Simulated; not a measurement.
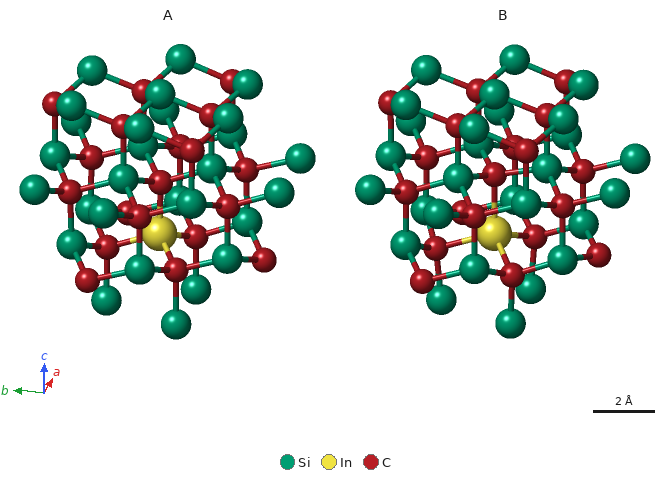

Two geometries of a defect cell of composition Si46InC48 (cell charge +1), drawn at one scale. One is the start of a relaxation, the other its converged end. The picture is a ball-and-stick view of the atoms within 5.0 Å of the atom that moves most (axes of the cell of the calculation (origin shifted)), seen from a free direction.

Computed with DFT, PBEsol, PAW, plane waves. Settings: plane-wave cutoff 420 eV; k-point mesh 1 × 1 × 1; mesh shifted by (0.25, 0.25, 0.25); collinear spin; atoms relaxed in a fixed cell; force threshold 0.03 eV/Å; at most 80 steps.

Which geometry has the lower energy?

Answer. Structure B is the relaxed one. The largest move is that of a C atom, 0.28 Å roughly along +c. By element the largest moves are C 0.28 Å, Si 0.10 Å, In 0.02 Å. The lattice vectors keep their values. Among the contacts that change: C–In 1.851 → 2.117 Å, C–In 1.899 → 2.122 Å, C–Si 1.957 → 1.832 Å, C–Si 1.912 → 1.834 Å. Among the angles between lasting bonds that change: Si–C–In 111.9° → 102.8°, Si–C–Si 106.9° → 115.0°, Si–C–Si 107.8° → 115.5°. After 5 geometry steps the energy has fallen by 4.796 eV per cell of the calculation. Largest force component: 8.5 eV/Å at the start, 0.012 eV/Å at the end. The program noted that the starting moments weren't kept.

Limits of the set-up: the cell is charged, on a uniform background, and energies carry no finite-size correction.

Run time: the PBEsol relaxation behind this (95 atoms in its input) took 7.2 s (wall time) on one NVIDIA GB200 GPU, with 8 threads of Arm Neoverse V2. The command was `dft run in.yaml --threads 8 --pin off --max-ram 118750MiB --runs-dir r --events-out ev --progress --plain --backend cuda --devices 0, --max-vram 170GiB`. The host was shared, and the program was a development build.
